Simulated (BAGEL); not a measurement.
# CH6GeO (Ge(OMe)H3) at HF/STO-3G (density fitting with qzvpp-jkfit)

Aim: the vertical ionisation energy of CH6GeO (Ge(OMe)H3) at HF/STO-3G (density fitting with qzvpp-jkfit), from 2 runs. 

The calculation is run with BAGEL 1.2.2.

4 further runs of the same task are left out: 3 that didn't finish, 1 set aside as unsound or not needed.

**1. The structure to begin with**

The species is CH6GeO (9 atoms), meant as a singlet with charge 0. As SMILES, `[H][Ge]([H])([H])[O]C`. Geometry: a GFN2-xTB relaxation, a rough one for these elements and not checked as a minimum.

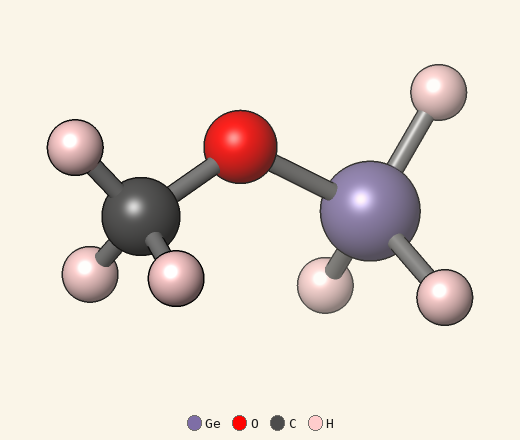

Viewed from a chosen angle; germanium purple, oxygen red, carbon dark grey, hydrogen pink.

**2. A single-point energy at HF/STO-3G (density fitting with qzvpp-jkfit)**

The input, job.json:

```json
{ "bagel" : [

{
  "title" : "molecule",
  "basis" : "sto-3g",
  "df_basis" : "qzvpp-jkfit",
  "angstrom" : true,
  "geometry" : [
    { "atom" : "Ge", "xyz" : [      -0.377020,       0.600480,      -1.216130 ] },
    { "atom" : "O", "xyz" : [      -0.289170,       0.472070,       0.525810 ] },
    { "atom" : "C", "xyz" : [       0.349650,      -0.556350,       1.249440 ] },
    { "atom" : "H", "xyz" : [      -0.078520,      -1.535890,       1.022030 ] },
    { "atom" : "H", "xyz" : [       0.201640,      -0.342530,       2.309040 ] },
    { "atom" : "H", "xyz" : [       1.422010,      -0.587590,       1.039630 ] },
    { "atom" : "H", "xyz" : [       1.007700,       0.672770,      -1.801790 ] },
    { "atom" : "H", "xyz" : [      -1.140620,       1.868450,      -1.339680 ] },
    { "atom" : "H", "xyz" : [      -1.095670,      -0.591410,      -1.788340 ] }
  ]
},

{ "title" : "hf" },

{ "title" : "print", "file" : "orbitals.molden", "orbitals" : true }

]}
```

Command:

```
$ BAGEL_NUM_THREADS=1 BAGEL job.json > job.out
```

The log of the run:

```text
* using 1 threads per process

  ===============================================================
  ===============================================================

  *** Geometry ***

  { "atom" : "Ge", "xyz" : [     -0.712465,      1.134743,     -2.298153 ] },
  { "atom" : "O", "xyz" : [     -0.546452,      0.892083,      0.993637 ] },
  { "atom" : "C", "xyz" : [      0.660743,     -1.051349,      2.361099 ] },
  { "atom" : "H", "xyz" : [     -0.148381,     -2.902411,      1.931357 ] },
  { "atom" : "H", "xyz" : [      0.381044,     -0.647288,      4.363453 ] },
  { "atom" : "H", "xyz" : [      2.687209,     -1.110384,      1.964616 ] },
  { "atom" : "H", "xyz" : [      1.904277,      1.271351,     -3.404890 ] },
  { "atom" : "H", "xyz" : [     -2.155459,      3.530859,     -2.531628 ] },
  { "atom" : "H", "xyz" : [     -2.070516,     -1.117603,     -3.379473 ] },

  Number of auxiliary basis functions:      526

  Since a DF basis is specified, we compute 2- and 3-index integrals:
    o Being stored without compression. Storage requirement is 0.005 GB

  Number of basis functions:       34
  Number of electrons      :       52

    * METHOD: MOLECULE                             0.22

  *** RHF ***

  === Nuclear Repulsion ===
   206.1181174791

      * DIIS with orbital gradients will be used.

  === RHF iteration (sto-3g) ===
      0      -2166.44868188          0.01225397           0.03
      1      -2166.50085050          0.00366934           0.03
      2      -2166.50602771          0.00077084           0.03
      3      -2166.50642339          0.00008091           0.03
      4      -2166.50642942          0.00001939           0.03
      5      -2166.50642977          0.00000442           0.03
      6      -2166.50642979          0.00000176           0.03
      7      -2166.50642979          0.00000019           0.03
      8      -2166.50642979          0.00000005           0.03
      9      -2166.50642979          0.00000001           0.03
     10      -2166.50642979          0.00000000           0.03
    * SCF iteration converged.

    * Permanent dipole moment:
           (   -0.155485,     0.255748,     0.409537) a.u.

    * METHOD: HF                                   0.42

    * METHOD: PRINT                                0.00

  ===============================================================
```

It took 0.76 s on 1 thread of Arm Neoverse V1, shared host; peak memory 0.082 GiB.

**3. The doublet cation**

The input, calc.json:

```json
{ "bagel" : [

{
  "title" : "molecule",
  "basis" : "sto-3g",
  "df_basis" : "qzvpp-jkfit",
  "angstrom" : true,
  "geometry" : [
    { "atom" : "Ge", "xyz" : [   -0.377020,    0.600480,   -1.216130 ] },
    { "atom" : "O", "xyz" : [   -0.289170,    0.472070,    0.525810 ] },
    { "atom" : "C", "xyz" : [    0.349650,   -0.556350,    1.249440 ] },
    { "atom" : "H", "xyz" : [   -0.078520,   -1.535890,    1.022030 ] },
    { "atom" : "H", "xyz" : [    0.201640,   -0.342530,    2.309040 ] },
    { "atom" : "H", "xyz" : [    1.422010,   -0.587590,    1.039630 ] },
    { "atom" : "H", "xyz" : [    1.007700,    0.672770,   -1.801790 ] },
    { "atom" : "H", "xyz" : [   -1.140620,    1.868450,   -1.339680 ] },
    { "atom" : "H", "xyz" : [   -1.095670,   -0.591410,   -1.788340 ] }
  ]
},
{ "title" : "uhf", "charge" : 1, "nopen" : 1 },
{ "title" : "print", "file" : "orbitals.molden", "orbitals" : true }

]}
```

Command:

```
$ BAGEL_NUM_THREADS=1 BAGEL calc.json > calc.out
```

The log of the run:

```text
* using 1 threads per process

  ===============================================================
  ===============================================================

  *** Geometry ***

  { "atom" : "Ge", "xyz" : [     -0.712465,      1.134743,     -2.298153 ] },
  { "atom" : "O", "xyz" : [     -0.546452,      0.892083,      0.993637 ] },
  { "atom" : "C", "xyz" : [      0.660743,     -1.051349,      2.361099 ] },
  { "atom" : "H", "xyz" : [     -0.148381,     -2.902411,      1.931357 ] },
  { "atom" : "H", "xyz" : [      0.381044,     -0.647288,      4.363453 ] },
  { "atom" : "H", "xyz" : [      2.687209,     -1.110384,      1.964616 ] },
  { "atom" : "H", "xyz" : [      1.904277,      1.271351,     -3.404890 ] },
  { "atom" : "H", "xyz" : [     -2.155459,      3.530859,     -2.531628 ] },
  { "atom" : "H", "xyz" : [     -2.070516,     -1.117603,     -3.379473 ] },

  Number of auxiliary basis functions:      526

  Since a DF basis is specified, we compute 2- and 3-index integrals:
    o Being stored without compression. Storage requirement is 0.005 GB

  Number of basis functions:       34
  Number of electrons      :       52

    * METHOD: MOLECULE                             0.24

  *** Open-shell HF ***

  === Nuclear Repulsion ===
   206.1181174791

      * DIIS with orbital gradients will be used.

  === UHF iteration (sto-3g) ===
      0      -2166.20902118          0.02113583           0.05
      1      -2166.28107351          0.00879566           0.05
      2      -2166.29628767          0.00421402           0.05
      3      -2166.30110752          0.00165190           0.05
      4      -2166.30188650          0.00027399           0.05
      5      -2166.30192228          0.00011493           0.05
      6      -2166.30193292          0.00003205           0.05
      7      -2166.30193867          0.00000975           0.05
      8      -2166.30194098          0.00000573           0.05
      9      -2166.30194163          0.00000185           0.05
     10      -2166.30194164          0.00000108           0.05
     11      -2166.30194164          0.00000099           0.05
     12      -2166.30194164          0.00000084           0.05
     13      -2166.30194164          0.00000049           0.05
     14      -2166.30194165          0.00000026           0.05
     15      -2166.30194165          0.00000012           0.05
     16      -2166.30194165          0.00000006           0.05
     17      -2166.30194165          0.00000002           0.05
     18      -2166.30194165          0.00000001           0.05
    * SCF iteration converged.

    * S^2 (UHF) is 0.7576

    * Permanent dipole moment:
           (   -0.422850,     0.676656,    -0.917623) a.u.

    * METHOD: UHF                                  1.11

    * METHOD: PRINT                                0.00

  ===============================================================
```

It took 1.5 s on 1 thread of Arm Neoverse V1, shared host; peak memory 0.082 GiB.

**4. Results**

Level: HF/STO-3G (density fitting with qzvpp-jkfit).

| quantity | value |
| --- | --- |
| singlet CH6GeO: total energy | -2166.50643 Eh |
| singlet CH6GeO: dipole moment | 1.29 D |
| singlet CH6GeO: HOMO energy | -8.42 eV |
| singlet CH6GeO: LUMO energy | 11.82 eV |
| singlet CH6GeO: HOMO–LUMO gap | 20.24 eV |
| doublet cation: total energy | -2166.30194 Eh |
| doublet cation: ⟨S²⟩ | 0.758 |
| vertical ionisation energy (to the doublet cation) | 5.564 eV |

In words: The vertical ionisation energy comes to 5.56 eV (537 kJ/mol). The negative HOMO energy of the first species, 8.42 eV, lies 2.86 eV above that difference. In a minimal basis such a difference can be off by several eV, whatever the method.
